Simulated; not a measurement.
# The 2H-MoS2 monolayer under a gate

Aim: charge, voltage and capacitance of the 2H-MoS2 monolayer in a field-effect set-up.

Calculated with an electronic-structure code; plane-wave DFT, PBE-D3(BJ), built-in PAW.

## 1. The structure

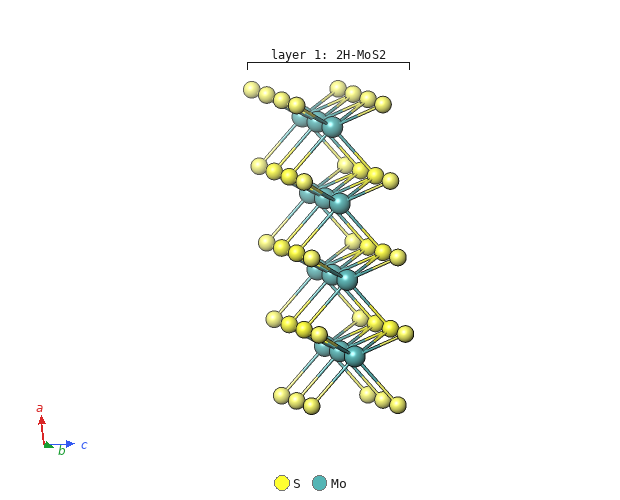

The starting structure, seen from the side, with the c axis across the page (sulfur yellow, molybdenum teal). 3×2×1 cells are drawn. Some periodic images of atoms are drawn too.

The cell holds 3 atoms: 2 S and 1 Mo. Cell: a = 3.180 Å, b = 3.180 Å, c = 21.263 Å, α = 90.0°, β = 90.0°, γ = 120.0°. Vacuum lies along c.

## 2. Relaxing the slab

The starting cell is a guess, so the in-plane lattice and the atoms are relaxed first, with the slab cut off from its images along the normal. The program lengthens the vector along the normal by itself, so c and the volume that it reports differ from the typed ones.

input.yaml

```yaml
crystal:
  lattice:
    - [3.18, 0.0, 0.0]
    - [-1.59, 2.753960784, 0.0]
    - [0.0, 0.0, 21.262597738]
  atoms:
    - { symbol: S, position: [0.3333333333, 0.6666666667, 0.4232784776] }
    - { symbol: Mo, position: [0.0, 0.0, 0.5] }
    - { symbol: S, position: [0.3333333333, 0.6666666667, 0.5767215224] }
  periodic: [true, true, false]
kpoints:
  mp_grid: { grid: [12, 12, 1] }
hamiltonian:
  xc: pbe
  dispersion: d3bj
scf:
  occupations: { method: fermi_dirac, width: 0.05 }
  convergence: { dr2_threshold: 1.0e-09 }
relax:
  f_tol: 0.004
  max_steps: 90
  cell: {}
output:
  write_potential: true
  write_density: true
  volumetric_format: npy
```

Command:

```bash
$ dft run input.yaml --threads 4 --pin off --max-ram 6144MiB --backend cpu --events-out ev --progress --plain --runs-dir out
```

Numbers of over 12 decimals in the logs are rounded to 6 here.

The log of the run:

```text
Warning: crystal.periodic: the lattice vector that does not repeat stood 0.000° off the slab's normal, 21.263 Å along it as the deck builds it. The run solves the slab on a vector along the normal, 30.325 Å long, with every atom where it was (on the deck's vector they left 18.00 Å outside them, and the widest stretch free of ions among them is 1.63 Å). A fractional position that the run reports is one of the run's ce [...]
Warning: relax.cell: scf.convergence.dr2_threshold = 1e-9 eV is looser than the 1.70554844551e-10 eV advised for a relaxation that steers and ends on the stress (1e-10 eV for each atom of the cell: 3, times the square of relax.cell.stress_2d_tol = 0.05 N/m over 13.3 Å (the atoms' height at the walk's start and 5 Å past either face), 3.770e-2 GPa, over a crystal's default 0.05). What an SCF threshold leaves in a stress goes as its square root, and in the free energy as the threshold itself, and one threshold admits the most on a small cell: [figures from the program's tests cut] Set scf.convergence.dr2_threshold to 1.70554844551e-10 eV or tighter. [rest of the remark cut]
crystal.periodic: the lattice vector that does not repeat stood 0.000° off the slab's normal, 21.263 Å along it as the deck builds it. The run solves the slab on a vector along the normal, 30.325 Å long, with every atom where it was (on the deck's vector they left 18.00 Å outside them, and the widest stretch free of ions among them is 1.63 Å). A fractional position that the run reports is one of the run's cell, which [...]
Engine: dft, aarch64-unknown-linux-gnu
Pseudopotentials: kind: paw
Pseudopotential: S, paw, valence charge 6, recommended cutoff 420 eV (normal), S.paw
Pseudopotential: Mo, paw, valence charge 14, recommended cutoff 420 eV (normal), Mo.paw
Functional definition: PBE
  parameter kappa = 0.804
  parameter beta = 0.066725
  exchange = pbe_x(kappa = kappa, mu = beta*pi^2/3)
  correlation = pbe_c(beta = beta)
Crystal: 3 atoms, lattice volume = 265.576 Å³
Basis set: ecut = 420 eV, 5225 PW (Γ), exchange–correlation on 48×48×432 points (8 copies of the dense FFT grid, shifted against one another)
Bands: 17, of which v1, the nominal top of the filled ones, is band 13 counted from 1 (12 counted from 0)
Symmetry: 12 space group operations
Space group: P-6m2 (ITA 187), of the structure as read, at distance tolerance 6.4e-5 Å
k-points: 19 of 144 (time reversal used)
Non-local potential: S, projectors of the file, l = 0: 2, l = 1: 2, l = 2: 2
Non-local potential: Mo, projectors of the file, l = 0: 3, l = 1: 2, l = 2: 2, l = 3: 1
PAW form: soft (Blöchl's): semilocal exchange-correlation on the pseudo side does not see the compensation charge
PAW one-centre angular grid: S, 110 points (default); XC on 64 Gauss nodes
PAW one-centre angular grid: Mo, 590 points (default); XC on 64 Gauss nodes
Initial density: superposition of atomic densities (neutral atoms: chi_scale 0, normalization atom), corrected by the library's trained network
Initial wavefunctions: pseudopotential atomic-orbital guess
Functional: x = pbe(κ = 0.804, μ = 0.219515), c = pbe(β = 0.066725)
SCF iter   1: F=—  HF=-6763.655840 eV  |F-HF|=—  |Δ(HF+E_count)|=         —  Δρ=2.44e-3  dr2=5.09e-3  ethr=1.77e-3  ⟨swp⟩=13.8  Hψ=3154  notcnv=0
preconditioner: auto → none  [insulator: Δε(μ)=1.674 eV  Ē_g=7.767 eV  σ=0.050 eV  W_gap=1.00  n_scr=16 (ndim 8)  ℏωp=9.7 eV  f_vac=0.764  D(μ)=0.00/eV (n_scr^D=0)  ε∞_Penn≈2.5]
SCF iter   2: F=—  HF=-6763.663216 eV  |F-HF|=—  |Δ(HF+E_count)|=   7.38e-3  Δρ=1.56e-3  dr2=8.94e-3  ethr=1.96e-5  ⟨swp⟩=3.4  Hψ=1027  notcnv=0
SCF iter   3: F=—  HF=-6763.665470 eV  |F-HF|=—  |Δ(HF+E_count)|=   2.25e-3  Δρ=1.52e-3  dr2=1.50e-2  ethr=1.96e-5  ⟨swp⟩=3.0  Hψ=680  notcnv=0
SCF iter   4: F=—  HF=-6763.664283 eV  |F-HF|=—  |Δ(HF+E_count)|=   1.19e-3  Δρ=6.47e-4  dr2=3.32e-4  ethr=1.96e-5  ⟨swp⟩=2.5  Hψ=477  notcnv=0
SCF iter   5: F=—  HF=-6763.665045 eV  |F-HF|=—  |Δ(HF+E_count)|=   7.62e-4  Δρ=7.71e-5  dr2=3.52e-5  ethr=1.28e-6  ⟨swp⟩=3.3  Hψ=698  notcnv=0
SCF iter   6: F=—  HF=-6763.665047 eV  |F-HF|=—  |Δ(HF+E_count)|=   2.35e-6  Δρ=2.14e-5  dr2=1.70e-6  ethr=1.35e-7  ⟨swp⟩=2.4  Hψ=503  notcnv=0
SCF iter   7: F=—  HF=-6763.665048 eV  |F-HF|=—  |Δ(HF+E_count)|=   1.61e-6  Δρ=5.78e-6  dr2=6.86e-8  ethr=6.54e-9  ⟨swp⟩=2.9  Hψ=680  notcnv=0
SCF iter   8: F=—  HF=-6763.665049 eV  |F-HF|=—  |Δ(HF+E_count)|=   1.14e-7  Δρ=1.35e-6  dr2=2.94e-9  ethr=2.64e-10  ⟨swp⟩=3.3  Hψ=705  notcnv=0
SCF iter   9: F=-6763.665049 eV  HF=-6763.665049 eV  |F-HF|=9.19e-11  |Δ(HF+E_count)|=   4.12e-8  Δρ=2.37e-7  dr2=2.22e-10  ethr=3.85e-12  ⟨swp⟩=12.8  Hψ=2836  notcnv=0
SCF 1 converged in 9 iterations: F = -6763.665049 eV  dr2 = 2.22e-10
  greatest PAW one-centre occupation: 0.998 electrons in one spin orbital (limit 2), on the Mo atom at site 1 (counted from 0), in its partial waves of l = 0
relax step   1: F+E_penalty+E_count = -6763.66504863 eV  Δ(F+E_penalty+E_count) = +0.000e0 eV  max|allowed force component| = 1.241e0 eV/Å  Δτ_max = 0.0000 Å  P = -3.672 N/m  Ω = 265.576 Å³  fix = [c, alpha, beta]  reactions: c -0.000 N/m  (9 SCF iters, accepted)
Crystal: 3 atoms, lattice volume = 265.753 Å³
Initial density: handed on by an earlier stage of this run
Initial wavefunctions: those handed on with the density
iter 1 solved again at ethr=2.15e-4 eV; its pass at ethr=3.10e-3 eV (dr2=5.59e-2 eV) is discarded
SCF iter   1: F=—  HF=-6763.735611 eV  |F-HF|=—  |Δ(HF+E_count)|=         —  Δρ=4.27e-3  dr2=6.72e-2  ethr=2.15e-4  ⟨swp⟩=2.7  Hψ=2881  notcnv=0
eigensolver tolerance schedule calibrated: the retry pair's looser diagonalisation under-reported the residual by θ = 0.17 (0.15/decade); ethr = c·dr2/N_el runs at the constant in force after the calibration composes with the one it found (an armed cap, an earlier calibration), c = 4.7e-2
preconditioner: auto → none  [insulator: Δε(μ)=1.327 eV  Ē_g=8.176 eV  σ=0.050 eV  W_gap=1.00  n_scr=16 (ndim 8)  ℏωp=9.7 eV  f_vac=0.773  D(μ)=0.00/eV (n_scr^D=0)  ε∞_Penn≈2.4]
SCF iter   2: F=—  HF=-6763.753712 eV  |F-HF|=—  |Δ(HF+E_count)|=   1.81e-2  Δρ=5.07e-3  dr2=2.04e-1  ethr=1.21e-4  ⟨swp⟩=3.7  Hψ=827  notcnv=0  recentre
SCF iter   3: F=—  HF=-6763.726312 eV  |F-HF|=—  |Δ(HF+E_count)|=   2.74e-2  Δρ=2.34e-3  dr2=1.78e-2  ethr=1.21e-4  ⟨swp⟩=4.6  Hψ=1033  notcnv=0
SCF iter   4: F=—  HF=-6763.723296 eV  |F-HF|=—  |Δ(HF+E_count)|=   3.02e-3  Δρ=3.46e-4  dr2=1.29e-4  ethr=3.21e-5  ⟨swp⟩=3.2  Hψ=668  notcnv=0
SCF iter   5: F=—  HF=-6763.723310 eV  |F-HF|=—  |Δ(HF+E_count)|=   1.36e-5  Δρ=1.10e-4  dr2=1.72e-5  ethr=2.33e-7  ⟨swp⟩=3.4  Hψ=786  notcnv=0
[...]
relax step   2: F+E_penalty+E_count = -6763.72330140 eV  Δ(F+E_penalty+E_count) = -5.825e-2 eV  max|allowed force component| = 8.339e-1 eV/Å  Δτ_max = 0.1147 Å  P = +0.208 N/m  Ω = 265.753 Å³  energy of the carried Pulay correction = -3.701e-6 eV  fix = [c, alpha, beta]  reactions: c +0.000 N/m  (9 SCF iters, accepted)
Crystal: 3 atoms, lattice volume = 261.434 Å³
Basis set: ecut = 420 eV, 5081 PW (Γ), exchange–correlation on 48×48×432 points (8 copies of the dense FFT grid, shifted against one another)
iter 1 solved again at ethr=4.64e-5 eV; its pass at ethr=3.10e-3 eV (dr2=1.21e-2 eV) is discarded
SCF iter   1: F=—  HF=-6763.766308 eV  |F-HF|=—  |Δ(HF+E_count)|=         —  Δρ=2.01e-3  dr2=1.06e-2  ethr=4.64e-5  ⟨swp⟩=3.3  Hψ=3089  notcnv=0
preconditioner: auto → none  [insulator: Δε(μ)=1.799 eV  Ē_g=8.123 eV  σ=0.050 eV  W_gap=1.00  n_scr=16 (ndim 8)  ℏωp=9.7 eV  f_vac=0.767  D(μ)=0.00/eV (n_scr^D=0)  ε∞_Penn≈2.4]
SCF iter   2: F=—  HF=-6763.766779 eV  |F-HF|=—  |Δ(HF+E_count)|=   4.72e-4  Δρ=1.72e-3  dr2=2.00e-2  ethr=4.08e-5  ⟨swp⟩=3.2  Hψ=685  notcnv=0
SCF iter   3: F=—  HF=-6763.764688 eV  |F-HF|=—  |Δ(HF+E_count)|=   2.09e-3  Δρ=1.03e-3  dr2=5.66e-3  ethr=4.08e-5  ⟨swp⟩=3.2  Hψ=725  notcnv=0
SCF iter   4: F=—  HF=-6763.763997 eV  |F-HF|=—  |Δ(HF+E_count)|=   6.91e-4  Δρ=4.89e-4  dr2=9.70e-4  ethr=2.18e-5  ⟨swp⟩=1.4  Hψ=357  notcnv=0
SCF iter   5: F=—  HF=-6763.763982 eV  |F-HF|=—  |Δ(HF+E_count)|=   1.55e-5  Δρ=9.88e-5  dr2=4.71e-5  ethr=3.73e-6  ⟨swp⟩=3.0  Hψ=577  notcnv=0
SCF iter   6: F=—  HF=-6763.763982 eV  |F-HF|=—  |Δ(HF+E_count)|=   6.04e-8  Δρ=5.74e-5  dr2=2.11e-5  ethr=1.81e-7  ⟨swp⟩=3.3  Hψ=666  notcnv=0
SCF iter   7: F=—  HF=-6763.763981 eV  |F-HF|=—  |Δ(HF+E_count)|=   1.19e-6  Δρ=4.65e-5  dr2=2.02e-5  ethr=8.10e-8  ⟨swp⟩=1.6  Hψ=369  notcnv=0
SCF iter   8: F=—  HF=-6763.763980 eV  |F-HF|=—  |Δ(HF+E_count)|=   3.33e-7  Δρ=2.29e-5  dr2=6.16e-6  ethr=7.79e-8  ⟨swp⟩=1.9  Hψ=417  notcnv=0
SCF iter   9: F=—  HF=-6763.763976 eV  |F-HF|=—  |Δ(HF+E_count)|=   4.65e-6  Δρ=2.10e-6  dr2=4.95e-8  ethr=2.37e-8  ⟨swp⟩=3.1  Hψ=579  notcnv=0
SCF iter  10: F=—  HF=-6763.763976 eV  |F-HF|=—  |Δ(HF+E_count)|=   8.14e-7  Δρ=1.12e-6  dr2=2.33e-9  ethr=1.90e-10  ⟨swp⟩=3.4  Hψ=747  notcnv=0
SCF iter  11: F=—  HF=-6763.763976 eV  |F-HF|=—  |Δ(HF+E_count)|=  7.28e-12  Δρ=9.22e-7  dr2=2.43e-9  ethr=3.85e-12  ⟨swp⟩=12.9  Hψ=2809  notcnv=0
SCF iter  12: F=-6763.763976 eV  HF=-6763.763976 eV  |F-HF|=4.89e-10  |Δ(HF+E_count)|=  7.30e-10  Δρ=4.28e-7  dr2=6.33e-10  ethr=3.85e-12  ⟨swp⟩=8.3  Hψ=2329  notcnv=0
SCF 3 converged in 12 iterations: F = -6763.763976 eV  dr2 = 6.33e-10
relax step   3: F+E_penalty+E_count = -6763.76397645 eV  Δ(F+E_penalty+E_count) = -4.068e-2 eV  max|allowed force component| = 7.427e-2 eV/Å  Δτ_max = 0.0544 Å  P = -0.209 N/m  Ω = 261.434 Å³  energy of the carried Pulay correction = +8.726e-5 eV  fix = [c, alpha, beta]  reactions: c -0.000 N/m  (12 SCF iters, accepted)
[...]
relax step   4: F+E_penalty+E_count = -6763.76428439 eV  Δ(F+E_penalty+E_count) = -3.079e-4 eV  max|allowed force component| = 4.149e-3 eV/Å  Δτ_max = 0.0033 Å  P = -0.011 N/m  Ω = 261.253 Å³  energy of the carried Pulay correction = +9.111e-5 eV  fix = [c, alpha, beta]  reactions: c -0.000 N/m  (7 SCF iters, accepted)
[...]
relax step   5: F+E_penalty+E_count = -6763.76428554 eV  Δ(F+E_penalty+E_count) = -1.150e-6 eV  max|allowed force component| = 2.342e-5 eV/Å  Δτ_max = 0.0002 Å  P = +0.000 N/m  Ω = 261.243 Å³  energy of the carried Pulay correction = +9.132e-5 eV  fix = [c, alpha, beta]  reactions: c +0.000 N/m  (5 SCF iters, accepted)
Initial wavefunctions: pseudopotential atomic-orbital guess (no wavefunctions were taken with the density)
iter 1 solved again at ethr=1.42e-7 eV; its pass at ethr=3.10e-3 eV (dr2=3.70e-5 eV) is discarded
SCF iter   1: F=—  HF=-6763.764192 eV  |F-HF|=—  |Δ(HF+E_count)|=         —  Δρ=1.04e-5  dr2=4.26e-8  ethr=1.42e-7  ⟨swp⟩=6.5  Hψ=4930  notcnv=0
SCF iter   2: F=—  HF=-6763.764189 eV  |F-HF|=—  |Δ(HF+E_count)|=   3.11e-6  Δρ=4.88e-6  dr2=1.04e-8  ethr=1.64e-10  ⟨swp⟩=4.6  Hψ=990  notcnv=0
SCF iter   3: F=—  HF=-6763.764189 eV  |F-HF|=—  |Δ(HF+E_count)|=   1.20e-8  Δρ=2.06e-6  dr2=3.72e-8  ethr=3.99e-11  ⟨swp⟩=3.1  Hψ=692  notcnv=0  recentre
SCF iter   4: F=—  HF=-6763.764189 eV  |F-HF|=—  |Δ(HF+E_count)|=   4.61e-9  Δρ=1.09e-6  dr2=4.97e-9  ethr=3.99e-11  ⟨swp⟩=2.9  Hψ=546  notcnv=0
SCF iter   5: F=-6763.764189 eV  HF=-6763.764189 eV  |F-HF|=1.00e-11  |Δ(HF+E_count)|=  4.11e-10  Δρ=3.29e-7  dr2=9.38e-11  ethr=3.85e-12  ⟨swp⟩=13.1  Hψ=3089  notcnv=0
SCF 6 converged in 5 iterations: F = -6763.764189 eV  dr2 = 9.38e-11
relax step   6: F+E_penalty+E_count = -6763.76418919 eV  Δ(F+E_penalty+E_count) = +9.635e-5 eV  max|allowed force component| = 6.088e-5 eV/Å  Δτ_max = 0.0000 Å  P = +0.001 N/m  Ω = 261.243 Å³  fix = [c, alpha, beta]  reactions: c +0.000 N/m  stress off target by 9.44e-4 N/m on what of the cell is left free  SCF on the basis re-selected at this cell (its energy is not comparable with the rows above)  (5 SCF iters)
basis re-selected at this cell: Δ(F+E_penalty+E_count) = +9.635e-5 eV, ΔP = +0.001 N/m vs the last step (what re-selecting the basis moved, of the pressure what is left beyond the Pulay correction that the steps carried, after the strain that the cell walked since its last selection, with what the two solves' SCF thresholds leave and, on support functions, any second-order correction that the steps lacked; it is no m [...]
SCF converged after 5 iterations
Free energy (F): -6763.764189 eV
Harris-Foulkes:  -6763.764189 eV  (|F-HF|=1.00e-11)
Internal energy: -6763.764189 eV  (E = F + TS)
E sigma→0 (E₀):  -6763.764189 eV
Fermi energy:    -5.027370 eV
--- Per-component energies (eV) ---
  E_band       = -575.831894
  E_kinetic    = 656.248021
  E_local      = -45455.530088  (includes V_loc(G=0)·N_el)
  E_nonlocal   = 199.139505
  E_hartree    = 22291.351503
  E_xc         = -378.541052
  E_vxc        = -405.026641  (∫ρ·V_xc dr)
  E_paw        = -4401.550970  (= ΣΔE_a)
  E_vpaw       = -153.366584  (= ΣTr[D̂ρ^β])
  E_aug_tail   = 0.000039  (compensation charges beyond the density's cutoff)
  E_ewald      = 20326.076132
  E_disp       = -0.957281  (pairwise vdW)
  E_smearing   = -0.000000  (= −TS)
  E_closure    = 0.000000  (closes the sum)
  Σ components = -6763.764189   (vs F -6763.764189, Δ=0.00e0)
--- Forces (eV/Å), atoms counted from 1 ---
  atom   1  S     -0.00000000    -0.00000000    -0.00006088
  atom   2  Mo     0.00000000     0.00000000     0.00000000
  atom   3  S     -0.00000000    -0.00000000     0.00006088
  max |Σ_I F_I| component: 3.70e-17 eV/Å
--- 2D stress c σ (N/m, compression-positive) ---
        0.000944      -0.000000      -0.000000
       -0.000000       0.000944      -0.000000
       -0.000000      -0.000000       0.000000
  P = ½ c Tr σ = 0.0009 N/m
--- Band table (eV; the first three rows and the last of 19) ---
  k-point 0: bands = [... 9 lower, -7.7731, -7.3686, -7.3686, -6.0020, -3.0807, -3.0807, -2.8444, -2.8444]
  k-point 1: bands = [... 9 lower, -8.2250, -7.5374, -7.0815, -6.0452, -3.2195, -3.1413, -2.9637, -2.8979]
  k-point 2: bands = [... 9 lower, -8.0736, -7.9340, -7.0101, -6.2590, -3.6121, -3.2788, -3.2391, -2.4821]
  k-point 18: bands = [... 9 lower, -9.4712, -8.8378, -8.1194, -5.9204, -4.1433, -2.8844, -2.3041, -0.9168]
  the weakly bound empty levels are not read free of the cell's end (no_gap_told)
--- Relaxed structure (5 steps of the walk, 5 accepted, 1 SCFs on fresh bases) ---
  F+E_penalty+E_count = -6763.76418919 eV   max|allowed force component| = 6.088e-5 eV/Å   (the final SCF, on the basis selected at the relaxed cell)
  cell:  # Å, volume = 261.2430 Å³
    - [3.153953, -1.4458965869790838e-18, 0]
    - [-1.576977, 2.731403, 0]
    - [0, 0, 30.325195]
  atoms:
    - { symbol: S, position: [0.333333, 0.666667, 0.298888] }
    - { symbol: Mo, position: [-4.9343245538177814e-17, -2.4671622769088907e-17, 0.350576] }
    - { symbol: S, position: [0.333333, 0.666667, 0.402265] }
```

Run time: 12 s. Hardware: 4 threads of Arm Neoverse V2, shared host; peak memory 0.53 GiB.

Step by step:

```
step  energy less that of the first step (eV)  largest force component (eV/Å)  volume (Å³)
   1                                   0.0000                          1.2410       265.58
   2                                  -0.0583                          0.8339       265.75
   3                                  -0.0989                          0.0743       261.43
   4                                  -0.0992                          0.0041       261.25
   5                                  -0.0992                          0.0000       261.24
  6*                                  -0.0991                          0.0001       261.24
```

Relaxation steps marked * repeat the geometry before them on a plane-wave basis chosen anew for their cell, so energy and pressure can jump there.

Forces are held to the 12 operations that the run works with; a distortion that breaks them can't arise in this run.

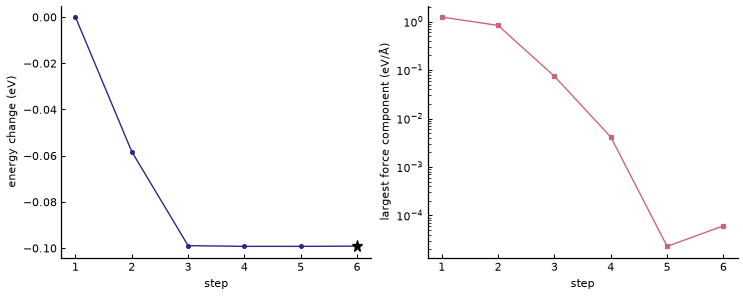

Energy and largest force along the relaxation. Stars mark steps on a basis chosen anew.

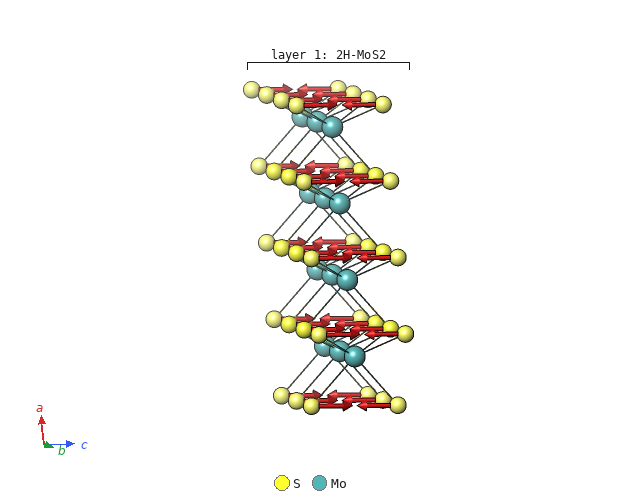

Displacements in the relaxation, exaggerated, measured against the changing cell; the longest in the cell stands for 0.06 Å. 3×2×1 cells are drawn. Some periodic images of atoms are drawn too.

```
cell as run  before  after  change
      a (Å)   3.180  3.154  -0.8 %
      b (Å)   3.180  3.154  -0.8 %
```

The atoms that moved most (Å, along periodic axes as changes of fractional coordinates times the final cell, across vacuum about the mean position):

```
atom     dx     dy      dz  length
  S1  0.000  0.000   0.064   0.064
  S3  0.000  0.000  -0.064   0.064
```

Final coordinates:

```cif
data_structure
_symmetry_space_group_name_H-M 'P 1'
_symmetry_Int_Tables_number 1
_cell_length_a 3.1540
_cell_length_b 3.1540
_cell_length_c 30.3252
_cell_angle_alpha 90.000
_cell_angle_beta 90.000
_cell_angle_gamma 120.000
_cell_volume 261.24
loop_
_atom_site_label
_atom_site_type_symbol
_atom_site_fract_x
_atom_site_fract_y
_atom_site_fract_z
_atom_site_occupancy
S1 S 0.33333 0.66667 0.29889 1
Mo2 Mo 0.00000 0.00000 0.35058 1
S3 S 0.33333 0.66667 0.40226 1
```

The lattice constant a goes from 3.180 to 3.154 Å.

(Part 1 of 3 ends here.)

[Logs are printed without paths, hosts, clocks, repeated set-up lines and the standing remarks that a program may print on its own settings, such as how far it seeks lower states.]

[Hosts, paths, dates, database ids (printed as entryN), source tags and the programs' standing remarks are cut or masked in the printed files.]

[Maps of the electrostatic potential energy from the program leave out the sawtooth potential of an applied field or a dipole correction, so their vacuum need not be flat; planar profiles and work functions include it.]
